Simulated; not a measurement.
# NaCuS2 (NaFeO2 type): one cell under locks on the spin (series 2)

What does it cost to force the spins of NaCuS2 (NaFeO2 type) into other sizes and orders? Cell and atoms stay fixed. This structure was made by substitution into a known type, so it needn't be the compound's stable form.

Program: an electronic-structure code. Level of theory: DFT LDA+U (U = 6 eV, J = 0.9 eV on Cu d, around-mean-field double counting), plane waves, PAW. These are calculated values, not measurements.

2 further runs of the same task are left out: 2 that didn't finish. Runs told in other sessions of the task aren't counted.

## (1) The structure to begin with

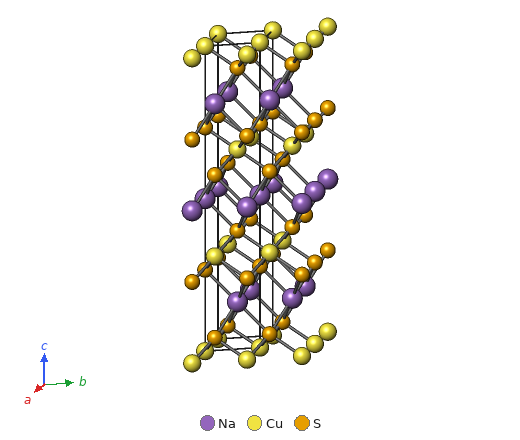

Start, viewed slightly off an axis; sodium purple, copper yellow, sulfur amber. 2×2×1 cells are drawn. Atoms on the faces are drawn again on the opposite ones. The cell drawn here is the conventional one.

Structure file:

```
CELL_PARAMETERS angstrom
1.77798 1.02652 6.45475
-1.77798 1.02652 6.45475
0.00000 -2.05304 6.45475
ATOMIC_POSITIONS crystal
Na 0.50000 0.50000 0.50000
Cu 0.00000 0.00000 0.00000
S 0.26670 0.26670 0.26670
S 0.73330 0.73330 0.73330
```

The runs: total moment locked, 2.00 μB per cell; total moment locked at zero, no site moments, 0.00 μB per cell; total moment locked, 0.50 μB per cell; no spin polarisation; site moments held (series factor 1.05; the input gives the size).

An earlier series on this cell reached its lowest free state from «ferromagnetic start, free, default search», perhaps among other starts.

## (2) Total moment locked, 2.00 μB per cell

Contents of input.yaml:

```yaml
crystal:
  lattice:
    - [1.77798089, 1.02651774, 6.45474909]
    - [-1.77798089, 1.02651774, 6.45474909]
    - [0.0, -2.05303549, 6.45474909]
  atoms:
    - { symbol: Na, position: [0.5, 0.5, 0.5] }
    - { symbol: Cu, position: [0.0, 0.0, 0.0], spin: 2.0 }
    - { symbol: S, position: [0.2667, 0.2667, 0.2667] }
    - { symbol: S, position: [0.7333, 0.7333, 0.7333] }
basis:
  ecutwfc: 420
  ecutrho_ratio: 4
kpoints:
  mp_grid: { grid: [6, 6, 6] }
hamiltonian:
  xc: lda
  hubbard:
    sites:
      - { site: 1, l: d, u: 6.0, j: 0.9, starting_ns: [{ spin: up, occupation_matrix: s1up }, { spin: down, occupation_matrix: s1down }] }
    double_counting: amf
    occupation_matrices:
      s1up:
        matrix:
          - [0.97, 0.0, 0.0, 0.0, 0.0]
          - [0.0, 0.97, 0.0, 0.0, 0.0]
          - [0.0, 0.0, 0.97, 0.0, 0.0]
          - [0.0, 0.0, 0.0, 0.97, 0.0]
          - [0.0, 0.0, 0.0, 0.0, 0.97]
      s1down:
        matrix:
          - [0.97, 0.0, 0.0, 0.0, 0.0]
          - [0.0, 0.34314, 0.0, 0.0, 0.45007]
          - [0.0, 0.0, 0.34314, 0.45007, 0.0]
          - [0.0, 0.0, 0.45007, 0.64686, 0.0]
          - [0.0, 0.45007, 0.0, 0.0, 0.64686]
    ns_hold: { iters: 8 }
scf:
  occupations: { method: gaussian, width: 0.05 }
  lower_state_search: "off"
  max_iter: 150
output:
  forces: true
  stress: true
  eigenvalues: true
  populations: true
  hubbard: { sites: [{ site: 1, l: d }] }
magnetization:
  spin_polarized: true
  initial_magnetization: 2.0
  spin_locking: { lock_magnetization: hard }
```

The typed matrices put 0.97 on the chosen orbitals and 0.02 on the others, and are held for 8 cycles. The lock stays on to the end, so the result is a constrained state unless its moments die out.

Launch:

```console
dft run input.yaml --threads 2 --pin off --max-ram 3072MiB --backend cpu --events-out ev --progress --plain --runs-dir out
```

Log, shortened:

```text
Warning: output.stress: scf.convergence.dr2_threshold = 1e-7 eV (the SCF's general default) is looser than the 4e-10 eV advised for a printed stress (1e-10 eV for each atom of the cell: 4). What an SCF threshold leaves in a stress goes as its square root, and in the free energy as the [...]
Warning: RAYON_NUM_THREADS=2 ignored (pool sized by the plan → 2); use --threads N
[...]
Na: projections on atomic orbitals take those of the free atom [He] 2s2 2p6 3s1, of charge +0.00 (hamiltonian.pseudopotentials.projection_atoms); the dataset's partial waves leave at most 1.8e-8 of an orbital's norm unspanned inside its sphere
Cu: projections on atomic orbitals take those of the free atom [Ne] 3s2 3p6 3d10 4s1, of charge +0.00 (hamiltonian.pseudopotentials.projection_atoms); the dataset's partial waves leave at most 2.0e-6 of an orbital's norm unspanned inside its sphere
S: projections on atomic orbitals take those of the free atom [Ne] 3s2 3p4, of charge +0.00 (hamiltonian.pseudopotentials.projection_atoms); the dataset's partial waves leave at most 1.6e-7 of an orbital's norm unspanned inside its sphere
[...]
Pseudopotentials: kind: paw
Pseudopotential: Na, paw, valence charge 9, recommended cutoff 420 eV (normal), Na.paw
Pseudopotential: Cu, paw, valence charge 19, recommended cutoff 420 eV (normal), Cu.paw
Pseudopotential: S, paw, valence charge 6, recommended cutoff 420 eV (normal), S.paw
Functional definition: SPW92
[...]
Crystal: 4 atoms, lattice volume = 70.684 Å³
Basis set: ecut = 420 eV, 1359 PW (Γ), FFT grids on a1−a3, a2−a3, a3
[...]
  site 1 (l=d) ↑: largest change of an orbital's occupation 0.0273; electrons 4.8500 specified, 4.9794 found; spectral distance 0.0580
--- Forces (eV/Å), atoms counted from 1 ---
  atom   1  Na    -0.00000000     0.00000000     0.00000000
  atom   2  Cu    -0.00000000    -0.00000000    -0.00000000
  atom   3  S      0.00000000    -0.00000000     0.50929609
  atom   4  S      0.00000000     0.00000000    -0.50929609
[...]
--- Stress (GPa, compression-positive) ---
       -3.767477       0.000000      -0.000000
        0.000000      -3.767477       0.000000
        0.000000       0.000000      -4.691028
  P = ⅓ Tr σ = -4.0753 GPa (-40.753 kbar)
--- Band table (eV; the first three rows and the last of 64) ---
[... band rows left out ...]
[...]
Occupation matrices written to <dir>
--- Löwdin populations: 4 sites ---
  site symbol       q [e]    m [muB]
     0     Na      8.3759     0.0184
     1     Cu     18.0757     0.5439
     2      S      6.6573     0.7107
     3      S      6.6573     0.7107
  spilling = 0.005845 (of n_electrons = 40.000000)
--- Occupation matrices: 1 shell (run DFT+U table (all-electron-ortho-atomic); ε = 3.66e-3) ---
  Cu1 d_3D: site group D3d (-3m)
  Cu1 d_3D up     Tr n = 4.9794  λ = 0.994 0.994 0.997 0.997 0.997  [5× z2 0.20 (T2g 0.60) Eg(0.80)]
  Cu1 d_3D dn     Tr n = 4.4139  λ = 0.716 0.716 0.994 0.995 0.995  [2× xz 0.33 (Eg 1.00) Eg(1.00) | 3× z2 0.33 (T2g 1.00) Eg(0.67)]
  specified occupation → Cu1 d_3D up: matrix, ‖Δ‖_F = 0.0580, Tr Δ = -0.1294, displaced = 0.0647, d_λ = 0.0580; orbital distance = 0.0000
  specified occupation → Cu1 d_3D dn: matrix, ‖Δ‖_F = 0.9848, Tr Δ = -1.4639, displaced = 0.7320, d_λ = 0.9848; orbital distance = 0.0138
  Tr n, λ and their labels are of the run-group-symmetrised matrices; stabiliser: 12 of 24 elements of G0×{1,Θ} (closed), max defect 3.1e-15 at τ = 7.8e-4
```

Wall time 3.9 s (2 threads of Intel Xeon 6975P-C (Granite Rapids), shared host); peak memory 0.48 GiB.

It ends with no gap, pressure -4.1 GPa, moments in spheres Cu 0.66; S 0.45 μB, largest force component 0.51 eV/Å, 12 symmetry operations imposed.

The shells' filling, with natural orbitals sorted by occupation:

| shell | channel | electrons | over 0.8 | 0.2 to 0.8 | under 0.2 |
| --- | --- | --- | --- | --- | --- |
| Cu 3d (atom 2) | up | 4.98 | 5 | 0 | 0 |
| Cu 3d (atom 2) | down | 4.41 | 3 | 2 | 0 |

## (3) Total moment locked at zero, no site moments, 0.00 μB per cell

Contents of input.yaml:

```yaml
crystal:
  lattice:
    - [1.77798089, 1.02651774, 6.45474909]
    - [-1.77798089, 1.02651774, 6.45474909]
    - [0.0, -2.05303549, 6.45474909]
  atoms:
    - { symbol: Na, position: [0.5, 0.5, 0.5] }
    - { symbol: Cu, position: [0.0, 0.0, 0.0] }
    - { symbol: S, position: [0.2667, 0.2667, 0.2667] }
    - { symbol: S, position: [0.7333, 0.7333, 0.7333] }
basis:
  ecutwfc: 420
  ecutrho_ratio: 4
kpoints:
  mp_grid: { grid: [6, 6, 6] }
hamiltonian:
  xc: lda
  hubbard: { sites: [{ site: 1, l: d, u: 6.0, j: 0.9 }], double_counting: amf }
scf:
  occupations: { method: gaussian, width: 0.05 }
  lower_state_search: "off"
  max_iter: 150
output:
  forces: true
  stress: true
  eigenvalues: true
  populations: true
  hubbard: { sites: [{ site: 1, l: d }] }
magnetization:
  spin_polarized: true
  initial_magnetization: 0.0
  spin_locking: { lock_magnetization: hard }
```

The lock stays on to the end, so the result is a constrained state unless its moments die out.

Launch:

```console
dft run input.yaml --threads 2 --pin off --max-ram 3072MiB --backend cpu --events-out ev --progress --plain --runs-dir out
```

Log, shortened:

```text
Warning: output.stress: scf.convergence.dr2_threshold = 1e-7 eV (the SCF's general default) is looser than the 4e-10 eV advised for a printed stress (1e-10 eV for each atom of the cell: 4). What an SCF threshold leaves in a stress goes as its square root, and in the free energy as the [...]
Warning: RAYON_NUM_THREADS=2 ignored (pool sized by the plan → 2); use --threads N
[...]
Na: projections on atomic orbitals take those of the free atom [He] 2s2 2p6 3s1, of charge +0.00 (hamiltonian.pseudopotentials.projection_atoms); the dataset's partial waves leave at most 1.8e-8 of an orbital's norm unspanned inside its sphere
Cu: projections on atomic orbitals take those of the free atom [Ne] 3s2 3p6 3d10 4s1, of charge +0.00 (hamiltonian.pseudopotentials.projection_atoms); the dataset's partial waves leave at most 2.0e-6 of an orbital's norm unspanned inside its sphere
[...]
  atom   4  S      0.00000000     0.00000000    -0.64460151
[...]
--- Stress (GPa, compression-positive) ---
       -5.832090       0.000000       0.000000
        0.000000      -5.832090      -0.000000
        0.000000      -0.000000      -5.480250
  P = ⅓ Tr σ = -5.7148 GPa (-57.148 kbar)
--- Band table (eV; the first three rows and the last of 64) ---
[... band rows left out ...]
[...]
Occupation matrices written to <dir>
--- Löwdin populations: 4 sites ---
  site symbol       q [e]    m [muB]
     0     Na      8.3989     0.0000
     1     Cu     18.1529     0.0000
     2      S      6.6100     0.0000
     3      S      6.6100     0.0000
  spilling = 0.005704 (of n_electrons = 40.000000)
--- Occupation matrices: 1 shell (run DFT+U table (all-electron-ortho-atomic); ε = 3.24e-4) ---
  Cu1 d_3D: site group D3d (-3m)
  Cu1 d_3D up     Tr n = 4.7430  λ = 0.880 0.880 0.994 0.995 0.995  [2× xz 0.33 (Eg 1.00) Eg(1.00) | 3× z2 0.33 (T2g 1.00) Eg(0.67)]
  Cu1 d_3D dn     Tr n = 4.7430  λ = 0.880 0.880 0.994 0.995 0.995  [2× xz 0.33 (Eg 1.00) Eg(1.00) | 3× z2 0.33 (T2g 1.00) Eg(0.67)]
  Tr n, λ and their labels are of the run-group-symmetrised matrices; stabiliser: 24 of 24 elements of G0×{1,Θ} (closed), max defect 3.0e-15 at τ = 6.9e-5
```

Run time: 2 s. Hardware: 2 threads of Intel Xeon 6975P-C (Granite Rapids), shared host; peak memory 0.47 GiB.

Result: no gap, pressure -5.7 GPa, no moment over 0.05 μB in any sphere, largest force component 0.64 eV/Å, 12 symmetry operations imposed.

How the shells are filled (orbitals counted by the eigenvalues of the occupation matrices):

| shell | channel | electrons | over 0.8 | 0.2 to 0.8 | under 0.2 |
| --- | --- | --- | --- | --- | --- |
| Cu 3d (atom 2) | up | 4.74 | 5 | 0 | 0 |
| Cu 3d (atom 2) | down | 4.74 | 5 | 0 | 0 |

## (4) Total moment locked, 0.50 μB per cell

input.yaml: that of step 3 with these lines changed.

```diff
@@ -7,3 +7,3 @@
     - { symbol: Na, position: [0.5, 0.5, 0.5] }
-    - { symbol: Cu, position: [0.0, 0.0, 0.0] }
+    - { symbol: Cu, position: [0.0, 0.0, 0.0], spin: 0.5 }
     - { symbol: S, position: [0.2667, 0.2667, 0.2667] }
@@ -30,3 +30,3 @@
   spin_polarized: true
-  initial_magnetization: 0.0
+  initial_magnetization: 0.5
   spin_locking: { lock_magnetization: hard }
```

The lock stays on to the end, so the result is a constrained state unless its moments die out.

Launch:

```console
dft run input.yaml --threads 2 --pin off --max-ram 3072MiB --backend cpu --events-out ev --progress --plain --runs-dir out
```

Log, shortened:

```text
Warning: output.stress: scf.convergence.dr2_threshold = 1e-7 eV (the SCF's general default) is looser than the 4e-10 eV advised for a printed stress (1e-10 eV for each atom of the cell: 4). What an SCF threshold leaves in a stress goes as its square root, and in the free energy as the [...]
Warning: RAYON_NUM_THREADS=2 ignored (pool sized by the plan → 2); use --threads N
[...]
Na: projections on atomic orbitals take those of the free atom [He] 2s2 2p6 3s1, of charge +0.00 (hamiltonian.pseudopotentials.projection_atoms); the dataset's partial waves leave at most 1.8e-8 of an orbital's norm unspanned inside its sphere
Cu: projections on atomic orbitals take those of the free atom [Ne] 3s2 3p6 3d10 4s1, of charge +0.00 (hamiltonian.pseudopotentials.projection_atoms); the dataset's partial waves leave at most 2.0e-6 of an orbital's norm unspanned inside its sphere
[...]
  atom   4  S      0.00000000     0.00000000    -0.63265757
[...]
--- Stress (GPa, compression-positive) ---
       -5.756477       0.000000       0.000000
        0.000000      -5.756477      -0.000000
        0.000000      -0.000000      -5.249229
  P = ⅓ Tr σ = -5.5874 GPa (-55.874 kbar)
--- Band table (eV; the first three rows and the last of 64) ---
[... band rows left out ...]
[...]
Occupation matrices written to <dir>
--- Löwdin populations: 4 sites ---
  site symbol       q [e]    m [muB]
     0     Na      8.3980    -0.0003
     1     Cu     18.1436     0.1830
     2      S      6.6149     0.1548
     3      S      6.6149     0.1548
  spilling = 0.005714 (of n_electrons = 40.000000)
--- Occupation matrices: 1 shell (run DFT+U table (all-electron-ortho-atomic); ε = 7.40e-4) ---
  Cu1 d_3D: site group D3d (-3m)
  Cu1 d_3D up     Tr n = 4.8315  λ = 0.923 0.923 0.995 0.995 0.996  [2× xz 0.33 (Eg 1.00) Eg(1.00) | 2× x2-y2 0.33 (T2g 1.00) Eg(1.00) | z2 1.00 (T2g 1.00) A1g(1.00)]
  Cu1 d_3D dn     Tr n = 4.6435  λ = 0.831 0.831 0.994 0.994 0.994  [2× xz 0.33 (Eg 1.00) Eg(1.00) | 3× z2 0.33 (T2g 1.00) Eg(0.67)]
  Tr n, λ and their labels are of the run-group-symmetrised matrices; stabiliser: 12 of 24 elements of G0×{1,Θ} (closed), max defect 3.1e-15 at τ = 1.6e-4
```

It took 2.8 s on 2 threads of Intel Xeon 6975P-C (Granite Rapids), shared host; peak memory 0.47 GiB.

End state: no gap, pressure -5.6 GPa, moments in spheres Cu 0.21; S 0.09 μB, largest force component 0.63 eV/Å, 12 symmetry operations imposed.

The shells' filling, with natural orbitals sorted by occupation:

| shell | channel | electrons | over 0.8 | 0.2 to 0.8 | under 0.2 |
| --- | --- | --- | --- | --- | --- |
| Cu 3d (atom 2) | up | 4.83 | 5 | 0 | 0 |
| Cu 3d (atom 2) | down | 4.64 | 5 | 0 | 0 |

## (5) No spin polarisation

input.yaml: that of step 4 with these lines changed.

```diff
@@ -7,3 +7,3 @@
     - { symbol: Na, position: [0.5, 0.5, 0.5] }
-    - { symbol: Cu, position: [0.0, 0.0, 0.0], spin: 0.5 }
+    - { symbol: Cu, position: [0.0, 0.0, 0.0] }
     - { symbol: S, position: [0.2667, 0.2667, 0.2667] }
@@ -28,5 +28 @@
   hubbard: { sites: [{ site: 1, l: d }] }
-magnetization:
-  spin_polarized: true
-  initial_magnetization: 0.5
-  spin_locking: { lock_magnetization: hard }
```

Launch:

```console
dft run input.yaml --threads 2 --pin off --max-ram 3072MiB --backend cpu --events-out ev --progress --plain --runs-dir out
```

Log, shortened:

```text
Warning: RAYON_NUM_THREADS=2 ignored (pool sized by the plan → 2); use --threads N
[...]
Na: projections on atomic orbitals take those of the free atom [He] 2s2 2p6 3s1, of charge +0.00 (hamiltonian.pseudopotentials.projection_atoms); the dataset's partial waves leave at most 1.8e-8 of an orbital's norm unspanned inside its sphere
Cu: projections on atomic orbitals take those of the free atom [Ne] 3s2 3p6 3d10 4s1, of charge +0.00 (hamiltonian.pseudopotentials.projection_atoms); the dataset's partial waves leave at most 2.0e-6 of an orbital's norm unspanned inside its sphere
S: projections on atomic orbitals take those of the free atom [Ne] 3s2 3p4, of charge +0.00 (hamiltonian.pseudopotentials.projection_atoms); the dataset's partial waves leave at most 1.6e-7 of an orbital's norm unspanned inside its sphere
[...]
Pseudopotentials: kind: paw
[...]
  atom   3  S      0.00000000    -0.00000000     0.64459348
  atom   4  S      0.00000000     0.00000000    -0.64459348
[...]
--- Stress (GPa, compression-positive) ---
       -5.831992       0.000000       0.000000
        0.000000      -5.831992      -0.000000
        0.000000      -0.000000      -5.480228
  P = ⅓ Tr σ = -5.7147 GPa (-57.147 kbar)
--- Band table (eV; the first three rows and the last of 32) ---
[... band rows left out ...]
[...]
Occupation matrices written to <dir>
--- Löwdin populations: 4 sites ---
  site symbol       q [e]
     0     Na      8.3989
     1     Cu     18.1529
     2      S      6.6100
     3      S      6.6100
  spilling = 0.005704 (of n_electrons = 40.000000)
--- Occupation matrices: 1 shell (run DFT+U table (all-electron-ortho-atomic); ε = 7.08e-4) ---
  Cu1 d_3D: site group D3d (-3m)
  Cu1 d_3D -      Tr n = 4.7430  λ = 0.880 0.880 0.994 0.995 0.995  [2× xz 0.33 (Eg 1.00) Eg(1.00) | 3× z2 0.33 (T2g 1.00) Eg(0.67)]
  Tr n, λ and their labels are of the run-group-symmetrised matrices; stabiliser: 24 of 24 elements of G0×{1,Θ} (closed), max defect 3.1e-15 at τ = 1.5e-4
```

Wall time 1.8 s (2 threads of Intel Xeon 6975P-C (Granite Rapids), shared host); peak memory 0.43 GiB.

It ends with no gap, pressure -5.7 GPa, no moment over 0.05 μB in any sphere, largest force component 0.64 eV/Å, 12 symmetry operations imposed.

The shells' filling, with natural orbitals sorted by occupation:

| shell | channel | electrons | over 0.8 | 0.2 to 0.8 | under 0.2 |
| --- | --- | --- | --- | --- | --- |
| Cu 3d (atom 2) | each spin | 4.74 | 5 | 0 | 0 |

(Continued in part 2 of 2.)
